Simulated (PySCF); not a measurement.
**Run report: C3H9N, NMR shielding calculation**

System: C3H9N (Trimethylamine).
Method: GIAO B3LYP/pcSseg-1 NMR shielding, non-relativistic, gas phase (PySCF 2.14.0).

The geometry comes from this level: GFN2-xTB, MD frame at 10500 fs, 300 K. Figures and captions count atoms from 1; the log counts them from 0 in places.

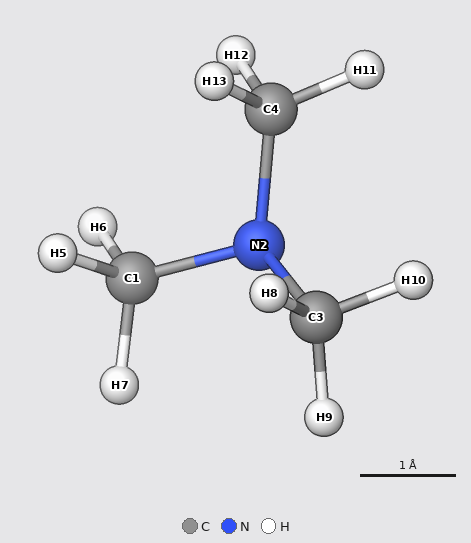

*The input geometry (ball-and-stick view, seen at a tilt; atoms are numbered from 1 in the order of the input).*

Bond lengths as drawn: C–H 1.07 to 1.16 Å and C–N 1.42 to 1.49 Å.

**Input file**
```
{"job": {"kind": "nmr", "xc": "B3LYP", "basis": "pcSseg-1", "pop": false}, "charge": 0, "multiplicity": 1}
C     -0.926498    -3.636288    -4.063051
N     -1.944680    -3.536700    -5.042913
C     -2.089751    -4.725387    -5.927136
C     -1.770093    -2.346339    -5.871066
H      0.155730    -3.666329    -4.475844
H     -0.915173    -2.764498    -3.402361
H     -0.980618    -4.618624    -3.495476
H     -1.221576    -4.824884    -6.544407
H     -2.387841    -5.598836    -5.366823
H     -2.934571    -4.459518    -6.571006
H     -2.547928    -2.083525    -6.565326
H     -1.734373    -1.460266    -5.242234
H     -0.801176    -2.406610    -6.471857
```

The first line tells a small driver script what to run in PySCF; the rest is the geometry in Å.

Run on 1 CPU thread, shared host.

Launch command:
```bash
OMP_NUM_THREADS=1 python <driver script> task.json out
```

**Output**
```
coarse grid: 9904 points
cycle   1  E = -174.3815086581  dE =  1.369e-01  |g| = 3.370e-01  |ddm| = 2.861e+00
cycle   2  E = -174.3679196665  dE =  1.359e-02  |g| = 4.146e-01  |ddm| = 8.329e-01
cycle   3  E = -174.4128357178  dE = -4.492e-02  |g| = 6.297e-02  |ddm| = 4.898e-01
cycle   4  E = -174.4134875810  dE = -6.519e-04  |g| = 2.540e-02  |ddm| = 5.476e-02
cycle   5  E = -174.4136112896  dE = -1.237e-04  |g| = 4.302e-03  |ddm| = 1.786e-02
cycle   6  E = -174.4136150146  dE = -3.725e-06  |g| = 5.988e-04  |ddm| = 4.074e-03
final grid: 92968 points
cycle   7  E = -174.4445472344  dE = -2.201e-05  |g| = 5.838e-03  |ddm| = 1.673e-02
cycle   8  E = -174.4445434187  dE =  3.816e-06  |g| = 6.960e-03  |ddm| = 1.024e-02
cycle   9  E = -174.4445558852  dE = -1.247e-05  |g| = 4.191e-04  |ddm| = 6.039e-03
cycle  10  E = -174.4445559165  dE = -3.121e-08  |g| = 1.939e-04  |ddm| = 5.022e-04
cycle  11  E = -174.4445559238  dE = -7.299e-09  |g| = 1.773e-05  |ddm| = 1.402e-04
cycle  12  E = -174.4445559238  dE = -6.474e-11  |g| = 5.481e-06  |ddm| = 2.151e-05
```

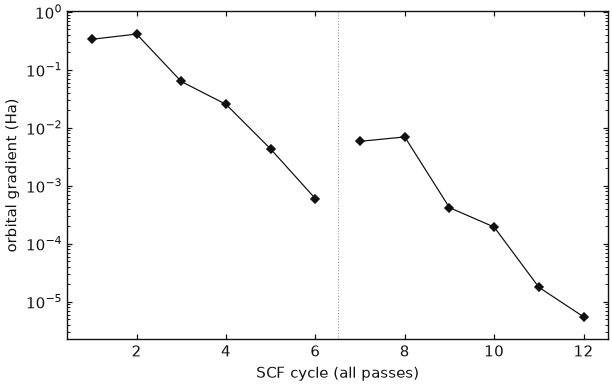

*Convergence of the self-consistent field: orbital gradient against the SCF cycle. The dotted line marks the change from a coarse to the final integration grid.*

The first 6 cycles use a coarse grid, the final grid takes over at cycle 7, and the field converges after 12 cycles in all.

```
converged SCF energy = -174.4445559238

GIAO shielding tensors (ppm)
atom      isotropic    diamagn.    paramagn.     s11        s22        s33       span
  0 C      129.790     253.766    -123.977     99.755    111.123    178.491     78.736
  1 N      221.859     317.317     -95.459    186.029    229.944    249.602     63.573
  2 C      131.960     237.197    -105.236    105.050    108.710    182.122     77.072
  3 C      131.125     252.251    -121.126     99.519    111.211    182.644     83.125
  4 H       28.979      33.800      -4.821     26.321     26.440     34.177      7.856
  5 H       29.017      40.338     -11.321     24.825     26.544     35.682     10.858
  6 H       28.324      34.662      -6.339     24.281     25.939     34.753     10.472
  7 H       30.710      22.596       8.114     27.983     28.506     35.641      7.658
  8 H       29.483      24.348       5.135     25.704     26.918     35.827     10.123
  9 H       29.382      20.952       8.430     25.283     27.347     35.516     10.233
 10 H       29.624      29.670      -0.046     26.157     26.791     35.924      9.766
 11 H       29.532      37.804      -8.273     25.797     26.783     36.015     10.218
 12 H       29.589      30.274      -0.684     26.914     27.056     34.798      7.884
```

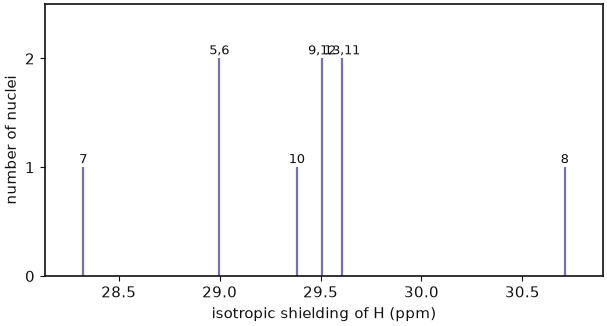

*Isotropic shieldings of the hydrogen nuclei in this fixed geometry, labelled by atom number; shielding grows to the right, so chemical shift grows to the left.*

The least shielded is H7 (28.3 ppm), the most shielded H8 (30.7 ppm).

**Summary**

- outcome: converged
- total energy: −174.444556 hartree
- HOMO: −5.83 eV
- LUMO: 1.12 eV
- dipole moment: 0.53 D
- isotropic shielding, C: 129.8 to 132.0 ppm
- isotropic shielding, N: 221.9 ppm
- isotropic shielding, H: 28.3 to 30.7 ppm
- wall time: 9.5 s
- peak memory: 0.53 GiB

Hardware used: one thread of Arm Neoverse V1. The machine was shared with other jobs.
